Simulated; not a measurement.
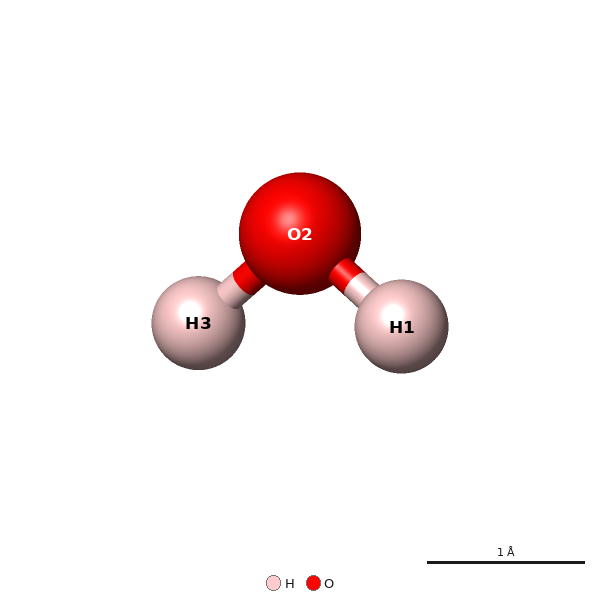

The view is orthographic, and the bar gives the scale. The computed structure is the end point of a PBE0-D4/def2-TZVP optimisation.

Reconstruct the coordinates (Å) as seen: x to the right, y up, z towards the viewer, origin at the mean of the atomic positions.

```xyz
3
H2O
H    0.65  -0.21   0.39
O    0.00   0.39   0.01
H   -0.65  -0.18  -0.40
```

Cost: the PBE0-D4/def2-TZVP relaxation behind this (3 atoms in its input) took 0.55 s of wall time on 4 threads (processor not recorded). The program was a development build.
